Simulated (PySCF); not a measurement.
```xyz
16

Si   -0.0040   -0.0028   -0.0557
N     0.0234   -0.0042    1.6854
C     0.0456   -0.0036    2.8801
O     0.0676   -0.0032    4.0512
C     1.7715    0.0368   -0.6448
H     1.8190    0.0467   -1.7454
H     2.3230   -0.8465   -0.2876
H     2.2890    0.9345   -0.2728
C    -0.9371    1.5237   -0.6042
H    -0.9846    1.5772   -1.7035
H    -0.4441    2.4379   -0.2394
H    -1.9681    1.5157   -0.2182
C    -0.8718   -1.5662   -0.6071
H    -1.9017   -1.6005   -0.2194
H    -0.3417   -2.4605   -0.2454
H    -0.9206   -1.6187   -1.7066
```

Geometry: PBE0-D3(BJ)/def2-SVP.

Theory: PySCF, PBE0/pcSseg-1, SCF density, gas phase, non-relativistic.

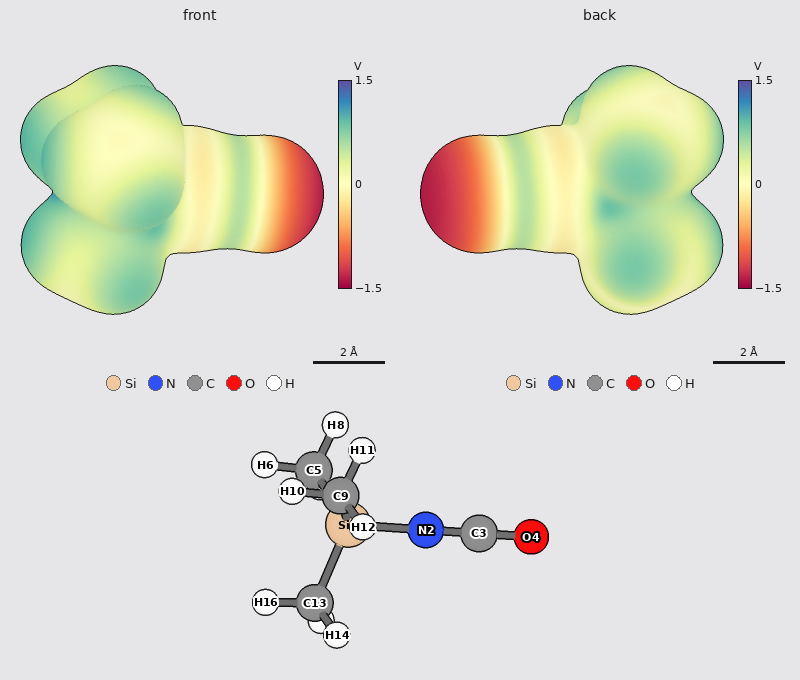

C4H9NOSi (Si(NCO)Me3). The electrostatic potential painted on the density surface at 0.002 e/bohr³, seen from the front and from behind; red is negative and blue positive. The bare structure is drawn below in the same view.

**Describe the electrostatic potential map.**

The most negative region (about −1.3 V) lies over O4, the most positive (about +1.2 V) over Si1. O4 is a likely acceptor of a hydrogen bond.

Time and hardware: the PBE0/pcSseg-1 NMR shielding run behind this (16 atoms in its input) needed 72 s on one thread of Intel Xeon at 2.5 GHz, with a peak memory of 1 GiB. The host was shared, so the time is rough.
